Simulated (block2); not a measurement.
# DMRG/STO-6G run of N2H3 (SMILES [NH]N)

Aim: the energy change on altering one bond length of N2H3 at DMRG/STO-6G, from 2 runs. 

The results are computed with block2 0.5.4.

4 further runs of the same task are left out: 1 that didn't finish, 3 set aside as unsound or not needed.

### 1 Starting point

The species is N2H3 (5 atoms), meant as a doublet with charge 0. SMILES: `[NH]N`. The coordinates come from a PBE0-D4/def2-TZVP relaxation. This is one conformer, not always the lowest.

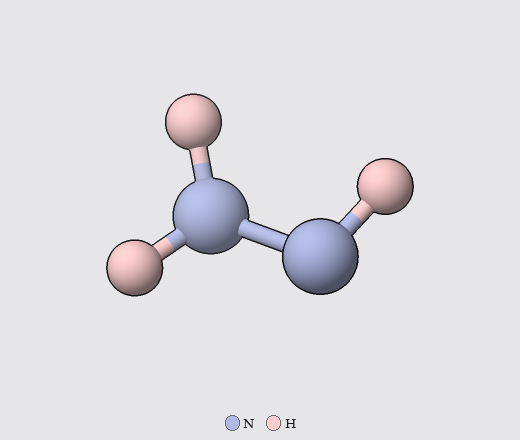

The structure, seen from a chosen angle (nitrogen light blue, hydrogen pink).

### 2 The energy at DMRG/STO-6G

Contents of prepare.py:

```python
from pyscf import ao2mo, cc, dft, gto, mcscf, mp, scf
from pyscf.tools import fcidump

geom = """
N     -0.187600    -0.818050     0.454040
N     -0.128660     0.235610    -0.368450
H      0.759840    -0.951450     0.811270
H     -1.030950     0.592300    -0.640030
H      0.587360     0.941580    -0.256830
"""
mol = gto.M(
    atom=geom,
    basis="sto-6g",
    spin=1,
    verbose=3,
    max_memory=2000,
)
print("nao: %d" % (mol.nao))
mf = scf.ROHF(mol)
mf.conv_tol = 1e-10
mf.max_cycle = 200
mf.kernel()
if not mf.converged:
    mf = mf.newton().run(mf.mo_coeff, mf.mo_occ)
print("reference energy: %.10f" % (mf.e_tot))
ref = scf.UHF(mol).run(mf.make_rdm1(), conv_tol=1e-10)
pt = mp.MP2(ref, frozen=2).run()
mycc = cc.CCSD(ref, frozen=2)
mycc.max_cycle = 150
mycc.kernel()
print(f"MP2 total energy: {pt.e_tot:.10f}")
if mycc.converged:
    print(f"CCSD total energy: {mycc.e_tot:.10f}")
    print(f"CCSD(T) total energy: {mycc.e_tot + mycc.ccsd_t():.10f}")
ks = dft.UKS(mol, xc="camb3lyp").set(conv_tol=1e-9, verbose=3).run(mf.make_rdm1())
if ks.converged:
    print("E(CAM-B3LYP): %.8f" % (ks.e_tot))
ks = dft.UKS(mol, xc="pbe0").set(conv_tol=1e-9, verbose=3).run(mf.make_rdm1())
if ks.converged:
    print(f"E(PBE0): {ks.e_tot:.8f}")
ks = dft.UKS(mol, xc="b3lyp").set(conv_tol=1e-9, verbose=3).run(mf.make_rdm1())
if ks.converged:
    print("E(B3LYP): %.8f" % (ks.e_tot))
cas = mcscf.CASCI(mf, 11, 13)
h1, ecore = cas.get_h1eff()
fcidump.from_integrals("FCIDUMP", h1, cas.get_h2eff(), 11, 13, nuc=ecore, ms=1)
ci = mcscf.CASCI(mf, 11, (7, 6))
ci.fix_spin_(ss=0.75)
ci.fcisolver.conv_tol = 1e-10
ci.fcisolver.max_cycle = 200
ci.kernel()
print("exact diagonalisation: %.10f" % (ci.e_tot))
```

Contents of dmrg.conf:

```
sym c1
orbitals FCIDUMP
nelec 13
spin 1
irrep 1
occ 2 2 2 2 2 2 1 0 0 0 0
cbias 0.2
schedule
0 75 1E-08 1E-04
3 100 1E-08 1E-05
5 100 1E-09 0.0
end
maxiter 11
sweep_tol 1E-06
fiedler
mem 2g
num_thrds 1
prefix ./tmp
outputlevel 1
```

On the command line:

```bash
$ python prepare.py && block2main dmrg.conf
```

The log of the run:

```text
$ python prepare.py
nao: 13
converged SCF energy = -110.202603228979
reference energy: -110.2026032290
converged SCF energy = -110.204601440957  <S^2> = 0.75543586  2S+1 = 2.0054285
E(UMP2) = -110.282177459618  E_corr = -0.0775760186615156
E(SCS-UMP2) = -110.28903994294  E_corr = -0.0844385019834856
E(UCCSD) = -110.3105341937638  E_corr = -0.105932752807021
MP2 total energy: -110.2821774596
CCSD total energy: -110.3105341938
UCCSD(T) correction = -0.000952855216733735
CCSD(T) total energy: -110.3114870490
converged SCF energy = -110.755998672091  <S^2> = 0.75142238  2S+1 = 2.0014219
E(CAM-B3LYP): -110.75599867
converged SCF energy = -110.701586700529  <S^2> = 0.75146803  2S+1 = 2.0014675
E(PBE0): -110.70158670
converged SCF energy = -110.811506394172  <S^2> = 0.75129428  2S+1 = 2.0012939
E(B3LYP): -110.81150639
CASCI E = -110.311942432136  E(CI) = -43.3932098816588  S^2 = 0.7500000
exact diagonalisation: -110.3119424321

$ block2main dmrg.conf

********************************** INPUT START **********************************
sym                                                             c1
orbitals                                                   FCIDUMP
nelec                                                           13
spin                                                             1
irrep                                                            1
occ                                          2 2 2 2 2 2 1 0 0 0 0
cbias                                                          0.2
maxiter                                                         11
sweep_tol                                                    1E-06
fiedler
mem                                                             2g
num_thrds                                                        1
prefix                                                       ./tmp
outputlevel                                                      1
schedule                  Sweep   0-   2 : Mmps =    75 Noise =    0.0001 DavTol =     1e-08
                          Sweep   3-   4 : Mmps =   100 Noise =     1e-05 DavTol =     1e-08
                          Sweep   5-  10 : Mmps =   100 Noise =         0 DavTol =     1e-09
********************************** INPUT END   **********************************

SPIN ADAPTED - REAL DOMAIN - DOUBLE PREC
qc mpo type =  QCTypes.Conventional
 UseMainStack = 0 MinDiskUsage = 1 MinMemUsage = 0 IBuf = 0 OBuf = 0
 FPCompression: prec = 1.00e-16 chunk = 1024
 IMain = 0 B / 134 MB DMain = 0 B / 687 MB ISeco = 0 B / 57.2 MB DSeco = 0 B / 1.01 GB
 OpenMP = 1 TBB = 0 BLIS = 0 MKL = NONE  SeqType = Tasked AlignType = None MKLIntLen = 4
 THREADING = 2 layers : Global | Operator BatchedGEMM
 NUMBER : Global = 1 Operator = 1 Quanta = 0 MKL = 1
 COMPLEX = 1 SINGLE-PREC = 1 KSYMM = 0
using fiedler reorder =  [10  8  7  9  2  3  1  5  0  4  6]
read integral finished 0.009707291959784925
integral sym error =            0
MinMPOMemUsage =  False
MPS =  CCRRRRRRRRR 0 2 < N=13 S=1/2 PG=0 >
GS INIT MPS BOND DIMS =       1     3    10    35    80    85    87    86    56    15     4     1
pre-mpo memory usage =  154 MB
build mpo start ...
build mpo finished ... Tread = 0.000 Twrite = 0.000 T = 0.012
simpl mpo start ...
simpl mpo finished ... Tread = 0.000 Twrite = 0.000 T = 0.035
GS MPO BOND DIMS =      16    23    34    49    68    68    49    34    23    16     1
build 1pdm mpo 0.0989564519841224
build identity mpo 0.10064213396981359
memory usage =  163 MB
para mpo finished 0.10163269098848104
env init finished 0.24448065797332674

Sweep =    0 | Direction =  forward | Bond dimension =   75 | Noise =  1.00e-04 | Dav threshold =  1.00e-08
Time elapsed =      1.305 | E =    -110.3051173484 | DW = 1.25981e-05

Sweep =    1 | Direction = backward | Bond dimension =   75 | Noise =  1.00e-04 | Dav threshold =  1.00e-08
Time elapsed =      2.605 | E =    -110.3116465100 | DE = -6.53e-03 | DW = 1.74313e-04

Sweep =    2 | Direction =  forward | Bond dimension =   75 | Noise =  1.00e-04 | Dav threshold =  1.00e-08
Time elapsed =      3.672 | E =    -110.3116544958 | DE = -7.99e-06 | DW = 8.27262e-05

Sweep =    3 | Direction = backward | Bond dimension =  100 | Noise =  1.00e-05 | Dav threshold =  1.00e-08
Time elapsed =      5.141 | E =    -110.3117739611 | DE = -1.19e-04 | DW = 6.75225e-05

Sweep =    4 | Direction =  forward | Bond dimension =  100 | Noise =  1.00e-05 | Dav threshold =  1.00e-08
Time elapsed =      6.951 | E =    -110.3118485440 | DE = -7.46e-05 | DW = 4.30838e-05

Sweep =    5 | Direction = backward | Bond dimension =  100 | Noise =  0.00e+00 | Dav threshold =  1.00e-09
Time elapsed =      8.964 | E =    -110.3118595565 | DE = -1.10e-05 | DW = 8.26664e-05

Sweep =    6 | Direction =  forward | Bond dimension =  100 | Noise =  0.00e+00 | Dav threshold =  1.00e-09
Time elapsed =     10.958 | E =    -110.3118595763 | DE = -1.98e-08 | DW = 4.19460e-05

Final canonical form =  LLLLLLLLLLC 9
DMRG Energy = -110.311859576292406
```

Wall time 26 s (1 thread of Arm Neoverse N1, shared host); peak memory 0.2 GiB.

### 3 The distorted shape: a single-point energy at DMRG/STO-6G

Contents of integrals.py:

```python
from pyscf import ao2mo, cc, dft, gto, mcscf, mp, scf
from pyscf.tools import fcidump

geom = [
    ("N", (-0.205284, -1.134179, 0.700811)),
    ("N", (-0.128660, 0.235610, -0.368450)),
    ("H", (0.742156, -1.267579, 1.058041)),
    ("H", (-1.030950, 0.592300, -0.640030)),
    ("H", (0.587360, 0.941580, -0.256830)),
]
mol = gto.M(
    atom=geom,
    basis="sto-6g",
    spin=1,
    verbose=3,
    max_memory=2000,
)
print("nao                            = %d" % (mol.nao))
mf = scf.ROHF(mol)
mf.conv_tol = 1e-10
mf.max_cycle = 200
mf.kernel()
if not mf.converged:
    mf = mf.newton().run(mf.mo_coeff, mf.mo_occ)
print(f"E(SCF)                         = {mf.e_tot:.10f}")
ref = scf.UHF(mol).run(mf.make_rdm1(), conv_tol=1e-10)
pt = mp.MP2(ref, frozen=2).run()
mycc = cc.CCSD(ref, frozen=2)
mycc.max_cycle = 150
mycc.kernel()
print(f"MP2 total energy               = {pt.e_tot:.10f}")
if mycc.converged:
    print("CCSD total energy              = %.10f" % (mycc.e_tot))
    print("E(CCSD(T))                     = %.10f" % (mycc.e_tot + mycc.ccsd_t()))
ks = dft.UKS(mol, xc="camb3lyp").set(conv_tol=1e-9, verbose=3).run(mf.make_rdm1())
if ks.converged:
    print(f"E(CAM-B3LYP)                   = {ks.e_tot:.8f}")
ks = dft.UKS(mol, xc="pbe0").set(conv_tol=1e-9, verbose=3).run(mf.make_rdm1())
if ks.converged:
    print(f"E(PBE0)                        = {ks.e_tot:.8f}")
ks = dft.UKS(mol, xc="b3lyp").set(conv_tol=1e-9, verbose=3).run(mf.make_rdm1())
if ks.converged:
    print(f"E(B3LYP)                       = {ks.e_tot:.8f}")
occ_no, mo = mcscf.addons.make_natural_orbitals(mp.MP2(mf.to_uhf(), frozen=2).run())
mf.mo_coeff = mo
cas = mcscf.CASCI(mf, 11, 13)
h1, ecore = cas.get_h1eff()
fcidump.from_integrals("FCIDUMP", h1, cas.get_h2eff(), 11, 13, nuc=ecore, ms=1)
ci = mcscf.CASCI(mf, 11, (7, 6))
ci.fix_spin_(ss=0.75)
ci.fcisolver.conv_tol = 1e-10
ci.fcisolver.max_cycle = 200
ci.kernel()
print(f"exact diagonalisation          = {ci.e_tot:.10f}")
```

Contents of block.conf:

```
sym c1
orbitals FCIDUMP
nelec 13
spin 1
irrep 1
occ 2 2 2 2 2 2 1 0 0 0 0
cbias 0.3
schedule
0 75 1E-07 1E-04
4 100 1E-07 1E-05
7 100 1E-08 0.0
end
maxiter 13
sweep_tol 1E-06
gaopt default
mem 1g
num_thrds 1
prefix ./tmp
outputlevel 1
```

On the command line:

```bash
$ python integrals.py && block2main block.conf
```

The log of the run:

```text
$ python integrals.py
nao                            = 13
converged SCF energy = -110.137467154309
E(SCF)                         = -110.1374671543
converged SCF energy = -110.14695482315  <S^2> = 1.0058275  2S+1 = 2.2412742
E(UMP2) = -110.219579707929  E_corr = -0.0726248847792096
E(SCS-UMP2) = -110.228436067699  E_corr = -0.0814812445490392
E(UCCSD) = -110.2691038077307  E_corr = -0.1221489845808711
MP2 total energy               = -110.2195797079
CCSD total energy              = -110.2691038077
UCCSD(T) correction = -0.00136535098936992
E(CCSD(T))                     = -110.2704691587
converged SCF energy = -110.703195246758  <S^2> = 0.75416471  2S+1 = 2.0041604
E(CAM-B3LYP)                   = -110.70319525
converged SCF energy = -110.646213147947  <S^2> = 0.75384905  2S+1 = 2.0038454
E(PBE0)                        = -110.64621315
converged SCF energy = -110.766059960602  <S^2> = 0.75287634  2S+1 = 2.0028743
E(B3LYP)                       = -110.76605996
E(UMP2) = -110.227905408314  E_corr = -0.090438254004639
E(SCS-UMP2) = -110.238488443473  E_corr = -0.10102128916366
CASCI E = -110.271761066281  E(CI) = -40.3908068823787  S^2 = 0.7500000
exact diagonalisation          = -110.2717610663

$ block2main block.conf

[... 31 lines left out ...]
integral sym error =            0
[... 15 lines left out ...]
Sweep =    0 | Direction =  forward | Bond dimension =   75 | Noise =  1.00e-04 | Dav threshold =  1.00e-07
Time elapsed =      4.145 | E =    -110.2689326306 | DW = 2.07022e-05

Sweep =    1 | Direction = backward | Bond dimension =   75 | Noise =  1.00e-04 | Dav threshold =  1.00e-07
Time elapsed =      5.489 | E =    -110.2715308844 | DE = -2.60e-03 | DW = 3.91374e-05

Sweep =    2 | Direction =  forward | Bond dimension =   75 | Noise =  1.00e-04 | Dav threshold =  1.00e-07
Time elapsed =      6.512 | E =    -110.2716826126 | DE = -1.52e-04 | DW = 3.06536e-05

Sweep =    3 | Direction = backward | Bond dimension =   75 | Noise =  1.00e-04 | Dav threshold =  1.00e-07
Time elapsed =      7.525 | E =    -110.2716827753 | DE = -1.63e-07 | DW = 4.31879e-05

Sweep =    4 | Direction =  forward | Bond dimension =  100 | Noise =  1.00e-05 | Dav threshold =  1.00e-07
Time elapsed =      8.897 | E =    -110.2717228575 | DE = -4.01e-05 | DW = 9.30148e-06

Sweep =    5 | Direction = backward | Bond dimension =  100 | Noise =  1.00e-05 | Dav threshold =  1.00e-07
Time elapsed =     10.444 | E =    -110.2717290651 | DE = -6.21e-06 | DW = 1.34052e-05

Sweep =    6 | Direction =  forward | Bond dimension =  100 | Noise =  1.00e-05 | Dav threshold =  1.00e-07
Time elapsed =     12.002 | E =    -110.2717325877 | DE = -3.52e-06 | DW = 1.01305e-05

Sweep =    7 | Direction = backward | Bond dimension =  100 | Noise =  0.00e+00 | Dav threshold =  1.00e-08
Time elapsed =     13.719 | E =    -110.2717326242 | DE = -3.65e-08 | DW = 1.32177e-05

Final canonical form =  CRRRRRRRRRR 0
DMRG Energy = -110.271732624184239
```

Wall time 34 s (1 thread of Arm Neoverse N1, shared host); peak memory 0.19 GiB.

### 4 Summary of results

At DMRG/STO-6G, 2 core orbitals frozen:

| quantity | value |
| --- | --- |
| run 1, DMRG/STO-6G: total energy | -110.31186 Eh |
| distorted shape: total energy | -110.27173 Eh |
| energy change with the N1–N2 bond stretched from 1.338 to 1.739 Å | 1.092 eV |

What this shows: With the N1–N2 bond stretched from 1.338 to 1.739 Å the energy rises by 1.09 eV (105 kJ/mol). The first shape isn't relaxed at this level, so the change isn't measured from a minimum. The minimal basis adds a large error of its own.
